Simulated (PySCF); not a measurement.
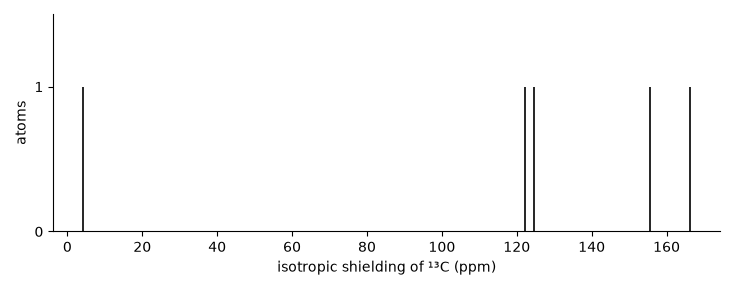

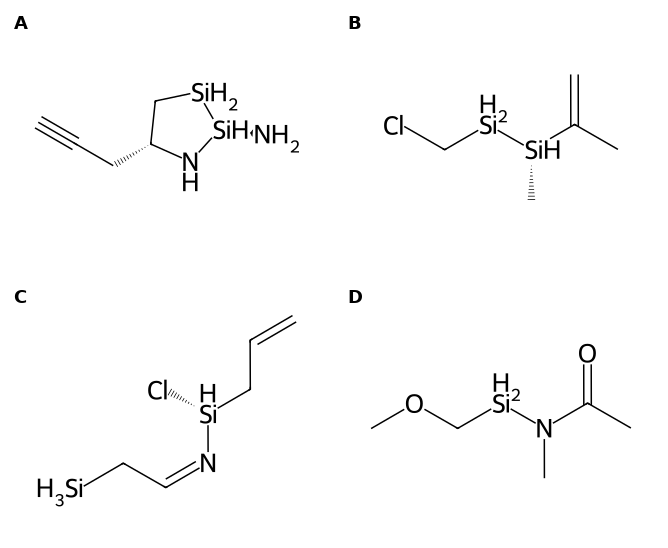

The sticks are computed shieldings of one of the molecules, for one fixed geometry (GFN2-xTB) with near-equal lines merged to their mean. Low shielding means a high chemical shift. Method: GIAO PBE0/pcSseg-1 NMR shielding, non-relativistic, gas phase (PySCF 2.14.0).

> Which molecule gives this pattern?

D, `COC[SiH2]N(C)C(C)=O`. Its 5 C atoms give lines at 4.3, 122.1, 124.7, 155.5, 166.1 ppm.

The geometry is semi-empirical. Around Si such bond lengths and angles can be off by a tenth of an ångström or more and by several degrees, and values that hang on the shape move with them.

Time and hardware: 4 timed runs behind this (PBE0/pcSseg-1 NMR shielding) needed 1.8 to 2.6 min of wall time each, on one thread of AMD EPYC or Intel Xeon at 2.5 GHz. Shared hosts.
